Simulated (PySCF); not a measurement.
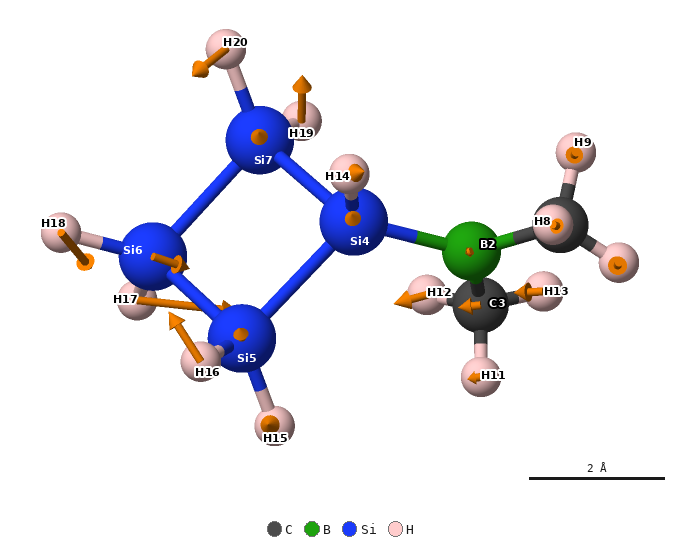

A relaxation of C2H13BSi4. The starting structure is drawn; orange arrows show the displacements, at their true length. The two geometries are superimposed by the best rigid fit.

A ball-and-stick model, seen face on.

The start comes from GFN2-xTB. Its atoms were then displaced at random by about 0.01 Å.

These are results of PBE0-D3(BJ)/def2-SVP geometry optimisation, gas phase (PySCF), not measurements. 

Atoms of which element are displaced furthest, and by how much?

Hydrogen: up to 1.53 Å, against 0.67 Å for silicon.

Describe the change and its energy.

The energy falls by 40.6 kJ/mol in 19 geometry steps. An H atom moves most after the best rigid fit: 1.53 Å. Largest moves by element: H 1.53 Å, Si 0.67 Å, C 0.34 Å, B 0.12 Å. Among the contacts that change: B–Si 1.908 → 2.024 Å, C–H 1.060 → 1.099 Å, Si–Si 2.403 → 2.372 Å, H–Si 1.468 → 1.498 Å. Bond angles that change, for instance: Si–Si–H 118.6° → 110.4°, Si–Si–H 117.0° → 109.4°, Si–Si–H 107.5° → 115.1°. Among other motions, torsion angles change about Si–Si by about 30°, Si–Si by about 30°, Si–Si by about 30°. Cost: 3.8 min on 1 thread of Intel(R) Xeon(R) 6975P-C (shared host).
